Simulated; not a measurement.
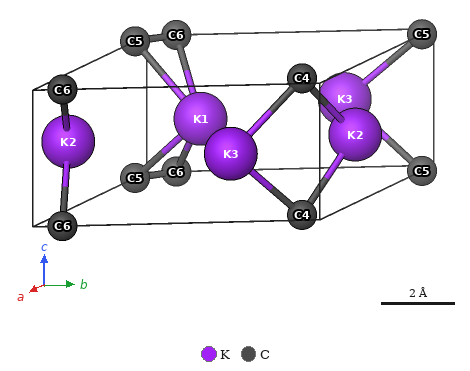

Fig. 1: The structure as given in the input (ball-and-stick view of the cell of the calculation, seen slightly off an axis; atoms are numbered from 1 in the order of the input). Near neighbours in the crystal (not all of them lie inside the picture): K has 4 C at 2.93 Å; C has 2 C at 1.43 Å and 4 K at 2.93 Å.

## Single-point calculation, with input and output: KC

System: KC (P-62m, 6 atoms in the cell).
Method: DFT, PBE, plane waves, PAW, no spin polarisation.

The structure was built on a prototype by a generator; it need not be a known phase. Figures and captions count atoms from 1; the log counts them from 0 in places.

### Input file
```yaml
crystal:
  lattice:
    - [8.0217775513, 0.0, 0.0]
    - [-4.0108887757, 6.947063143, 0.0]
    - [0.0, 0.0, 3.8742626029]
  atoms:
    - { symbol: K, position: [0.3103196587, 0.3103196587, 0.5] }
    - { symbol: K, position: [0.6896803413, 0.0, 0.5] }
    - { symbol: K, position: [0.0, 0.6896803413, 0.5] }
    - { symbol: C, position: [0.8970885829, 0.8970885829, 0.0] }
    - { symbol: C, position: [0.1029114171, 0.0, 0.0] }
    - { symbol: C, position: [0.0, 0.1029114171, 0.0] }
kpoints:
  mp_grid: { grid: [2, 2, 3] }
hamiltonian:
  xc: pbe
scf:
  occupations: { method: gaussian, width: 0.1 }
output:
  forces: true
  eigenvalues: true
  stress: true
accuracy: low
```

Hardware: 1 thread of Intel Xeon (Granite Rapids), 192 GiB of memory available, shared host.

Command:
```bash
dft run input.yaml --threads 1 --pin off --max-ram 2560MiB --backend cpu --events-out ev --progress --plain --runs-dir out
```

### Output
```
Engine: dft, x86_64-unknown-linux-gnu
Pseudopotentials: kind: paw
Pseudopotential: K, paw, valence charge 9, recommended cutoff 420 eV (normal), K.paw
Pseudopotential: C, paw, valence charge 4, recommended cutoff 420 eV (normal), C.paw
Functional definition: PBE
  parameter kappa = 0.804
  parameter beta = 0.06672455060314922
  exchange = pbe_x(kappa = kappa, mu = beta*pi^2/3)
  correlation = pbe_c(beta = beta)
Crystal: 6 atoms, lattice volume = 215.904 Å³
Basis set: ecut = 420 eV, 4231 PW (Γ), exchange–correlation on 108×108×54 points (8 copies of the dense FFT grid, shifted against one another)
Bands: 26, of which v1, the nominal top of the filled ones, is band 20 counted from 1 (19 counted from 0)
Symmetry: 12 space group operations
Space group: P-62m (ITA 189), of the structure as read, at distance tolerance 6.0e-5 Å
k-points: 4 of 12
Non-local potential: K, projectors of the file, l = 0: 3, l = 1: 2, l = 2: 2
Non-local potential: C, projectors of the file, l = 0: 2, l = 1: 2, l = 2: 1
PAW form: soft (Blöchl's): semilocal exchange-correlation on the pseudo side does not see the compensation charge
PAW one-centre angular grid: K, 110 points (default); XC on 64 Gauss nodes
PAW one-centre angular grid: C, 110 points (default); XC on 64 Gauss nodes
Initial density: superposition of atomic densities (neutral atoms: chi_scale 0, normalization atom), corrected by the library's trained network
Initial wavefunctions: pseudopotential atomic-orbital guess
Functional: x = pbe(κ = 0.804, μ = 0.2195149727645171), c = pbe(β = 0.06672455060314922)
SCF iter   1: F=—  HF=-5361.811141 eV  |F-HF|=—  |Δ(HF+E_count)|=         —  Δρ=7.95e-3  dr2=1.42e-1  ethr=1.77e-3  ⟨swp⟩=7.5  Hψ=546  notcnv=0
preconditioner: auto → LDOS  [insulator: Δε(μ)=0.618 eV  Ē_g=12.703 eV  σ=0.100 eV  W_gap=0.50  n_scr=32 (ndim 8)  ℏωp=14.1 eV  f_vac=0.141  D(μ)=4.40/eV (n_scr^D=32)  ε∞_Penn≈2.2  β→1.0]
SCF iter   2: F=—  HF=-5361.780322 eV  |F-HF|=—  |Δ(HF+E_count)|=   3.08e-2  Δρ=2.76e-3  dr2=1.70e-2  ethr=3.64e-4  ⟨swp⟩=2.0  Hψ=222  notcnv=0  defer=6
SCF iter   3: F=—  HF=-5361.777087 eV  |F-HF|=—  |Δ(HF+E_count)|=   3.23e-3  Δρ=8.77e-4  dr2=3.54e-3  ethr=4.37e-5  ⟨swp⟩=2.0  Hψ=161  notcnv=0  defer=2
automatic band count: iteration 3 solves 25 bands in place of 26: the levels show a gap, and the empty bands left out lie too high to hold charge; the band table lists the bands solved (type scf.n_extra_bands for more)
SCF iter   4: F=—  HF=-5361.776609 eV  |F-HF|=—  |Δ(HF+E_count)|=   4.78e-4  Δρ=3.60e-4  dr2=6.31e-4  ethr=9.08e-6  ⟨swp⟩=2.0  Hψ=149  notcnv=0  defer=2
SCF iter   5: F=—  HF=-5361.776636 eV  |F-HF|=—  |Δ(HF+E_count)|=   2.74e-5  Δρ=9.75e-5  dr2=7.35e-5  ethr=1.62e-6  ⟨swp⟩=2.5  Hψ=167  notcnv=0  defer=2
SCF iter   6: F=—  HF=-5361.776850 eV  |F-HF|=—  |Δ(HF+E_count)|=   2.14e-4  Δρ=3.68e-5  dr2=6.52e-6  ethr=1.88e-7  ⟨swp⟩=2.8  Hψ=162  notcnv=0  defer=2
SCF iter   7: F=—  HF=-5361.776857 eV  |F-HF|=—  |Δ(HF+E_count)|=   7.00e-6  Δρ=1.39e-5  dr2=7.09e-7  ethr=1.67e-8  ⟨swp⟩=3.0  Hψ=163  notcnv=0  defer=2
SCF iter   8: F=—  HF=-5361.776858 eV  |F-HF|=—  |Δ(HF+E_count)|=   8.06e-7  Δρ=7.04e-6  dr2=1.20e-7  ethr=2.56e-10  ⟨swp⟩=7.8  Hψ=447  notcnv=0
SCF iter   9: F=-5361.776858 eV  HF=-5361.776858 eV  |F-HF|=1.10e-8  |Δ(HF+E_count)|=   4.44e-8  Δρ=1.65e-6  dr2=1.01e-8  ethr=2.56e-10  ⟨swp⟩=4.0  Hψ=305  notcnv=0
SCF 1 converged in 9 iterations: F = -5361.776858 eV  dr2 = 1.01e-8
  greatest PAW one-centre occupation: 0.987 electrons in one spin orbital (limit 2), on the K atom at site 0 (counted from 0), in its partial waves of l = 0
SCF converged after 9 iterations
Free energy (F): -5361.776858 eV
Harris-Foulkes:  -5361.776858 eV  (|F-HF|=1.10e-8)
Internal energy: -5361.752739 eV  (E = F + TS)
E sigma→0 (E₀):  -5361.764798 eV
Entropy (-TS):   -0.024118 eV (-4.020 meV/atom)
Fermi energy:    3.015260 eV
--- Per-component energies (eV) ---
  E_band       = -452.209545
  E_kinetic    = 1020.460845
  E_local      = -3228.582931  (includes V_loc(G=0)·N_el)
  E_nonlocal   = 121.034621
  E_hartree    = 1203.578550
  E_xc         = -545.988716
  E_vxc        = -668.045739  (∫ρ·V_xc dr)
  E_paw        = -2641.341253  (= ΣΔE_a)
  E_vpaw       = -104.234290  (= ΣTr[D̂ρ^β])
  E_aug_tail   = 0.000006  (compensation charges beyond the density's cutoff)
  E_ewald      = -1290.913863
  E_smearing   = -0.024118  (= −TS)
  E_closure    = 0.000000  (closes the sum)
  Σ components = -5361.776858   (vs F -5361.776858, Δ=0.00e0)
--- Forces (eV/Å), atoms counted from 1 ---
  atom   1  K      0.00553807     0.00959223     0.00000000
  atom   2  K     -0.01107615    -0.00000000    -0.00000000
  atom   3  K      0.00553807    -0.00959223     0.00000000
  atom   4  C      0.02065848     0.03578154     0.00000000
  atom   5  C     -0.04131696    -0.00000000     0.00000000
  atom   6  C      0.02065848    -0.03578154     0.00000000
  max |Σ_I F_I| component: 5.55e-17 eV/Å
--- Stress (GPa, compression-positive) ---
        0.089365       0.000000      -0.000000
        0.000000       0.089365       0.000000
       -0.000000       0.000000      -0.175122
  P = ⅓ Tr σ = 0.0012 GPa (0.012 kbar)
--- Band table (eV) ---
  k-point 0: bands = ["-28.9758", "-28.9703", "-28.9703", "-15.8133", "-12.5248", "-12.5248", "-12.4792", "-12.4588", "-12.4588", "-12.4369", "-12.3710", "-12.3541", "-12.3541", "-5.1574", "-5.1574", "-2.4801", "-1.5619", "0.8250", "0.8250", "2.2920", "3.8087", "4.8121", "4.8121", "4.9041", "4.9041"]
  k-point 1: bands = ["-28.9632", "-28.9581", "-28.9581", "-15.7587", "-12.5441", "-12.5441", "-12.5321", "-12.4857", "-12.4857", "-12.4592", "-12.4578", "-12.4341", "-12.4341", "-5.0635", "-5.0635", "-3.1352", "-1.1368", "0.9955", "0.9955", "3.0614", "3.8396", "3.8396", "4.5642", "5.5194", "5.6398"]
  k-point 2: bands = ["-28.9745", "-28.9713", "-28.9706", "-15.8136", "-12.5267", "-12.5048", "-12.4838", "-12.4727", "-12.4602", "-12.4337", "-12.3687", "-12.3559", "-12.3547", "-5.1743", "-5.1630", "-2.4810", "-1.4508", "0.8199", "0.8359", "2.4012", "3.0209", "4.3651", "4.8185", "4.8412", "5.3445"]
  k-point 3: bands = ["-28.9619", "-28.9591", "-28.9584", "-15.7586", "-12.5469", "-12.5451", "-12.5306", "-12.4887", "-12.4693", "-12.4564", "-12.4563", "-12.4422", "-12.4418", "-5.0639", "-5.0635", "-3.1237", "-1.1179", "0.9663", "0.9733", "3.1715", "3.5980", "4.0603", "4.0752", "5.4718", "6.0177"]
```

### Results in brief

- outcome: converged
- space group (tolerance 0.01 Å): P-62m (189)
- electrons treated: 39
- free energy: −5361.7769 eV
- Fermi energy: 3.015 eV
- gap on the k-point mesh: none (metallic)
- pressure: 0.00 GPa
- largest force (length of the vector): 0.041 eV/Å
- wall time: 1.3 s
- peak memory: 0.37 GiB

Settings chosen away from the usual ones: kpoints.mp_grid.grid set to [2, 2, 3] (from [6, 6, 10]); accuracy set to low; basis.ecutwfc removed. These settings are looser than, or depart from, a standard set-up, so the numbers are not reference values for this system. The input asks for low accuracy.
